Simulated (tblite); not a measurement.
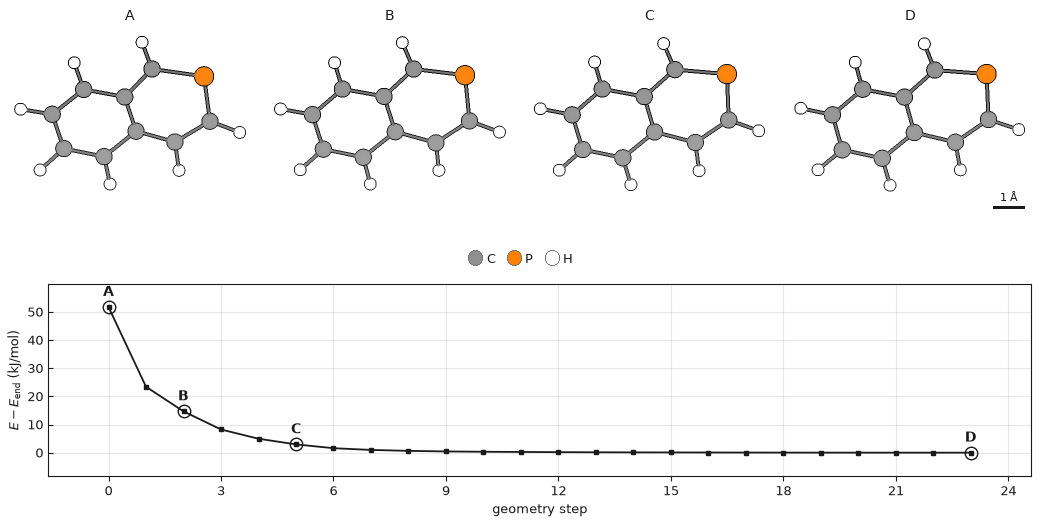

Frames of a relaxation of C9H7P, marked on the history of the run. Style: ball-and-stick. Shown at a tilt.

All numbers below come from tblite 0.8.0, GFN2-xTB geometry optimisation, gas phase. 

Q: Describe the path.

A: The largest move after the best rigid fit is that of the P atom, 0.12 Å. Largest moves by element: P 0.12 Å, H 0.11 Å, C 0.11 Å. Near-neighbour distances that change, for instance: C–C 1.358 → 1.414 Å, C–C 1.385 → 1.421 Å, C–P 1.744 → 1.711 Å, C–C 1.373 → 1.405 Å. Among the angles between lasting bonds that change: C–C–P 118.1° → 127.1°, C–P–C 108.7° → 99.9°, P–C–C 116.5° → 125.3°. The energy falls by 51.7 kJ/mol in 23 geometry steps. The run took 0.18 s on 1 thread of Arm Neoverse V1, with other jobs on the host. From step 0 to 2: C and P atoms move most (0.05 Å), energy −37.0 kJ/mol. From step 2 to 5: the P atom moves most (0.07 Å), energy −11.7 kJ/mol. From step 5 to 23: an H atom moves most (0.05 Å), energy −2.94 kJ/mol.

```json
{"step": "0", "E − E(0), kJ/mol": "0.00"}
{"step": "1", "E − E(0), kJ/mol": "-28.30"}
{"step": "2", "E − E(0), kJ/mol": "-37.05"}
{"step": "3", "E − E(0), kJ/mol": "-43.47"}
{"step": "4", "E − E(0), kJ/mol": "-46.76"}
{"step": "5", "E − E(0), kJ/mol": "-48.77"}
{"step": "6", "E − E(0), kJ/mol": "-50.12"}
{"step": "7", "E − E(0), kJ/mol": "-50.73"}
{"step": "8", "E − E(0), kJ/mol": "-51.07"}
{"step": "9", "E − E(0), kJ/mol": "-51.27"}
{"step": "10", "E − E(0), kJ/mol": "-51.38"}
{"step": "11", "E − E(0), kJ/mol": "-51.45"}
{"step": "12", "E − E(0), kJ/mol": "-51.52"}
{"step": "13", "E − E(0), kJ/mol": "-51.58"}
{"step": "14", "E − E(0), kJ/mol": "-51.61"}
{"step": "15", "E − E(0), kJ/mol": "-51.63"}
{"step": "16", "E − E(0), kJ/mol": "-51.65"}
{"step": "17", "E − E(0), kJ/mol": "-51.67"}
{"step": "18", "E − E(0), kJ/mol": "-51.69"}
{"step": "19", "E − E(0), kJ/mol": "-51.70"}
{"step": "20", "E − E(0), kJ/mol": "-51.70"}
{"step": "21", "E − E(0), kJ/mol": "-51.70"}
{"step": "22", "E − E(0), kJ/mol": "-51.71"}
{"step": "23", "E − E(0), kJ/mol": "-51.71"}
```
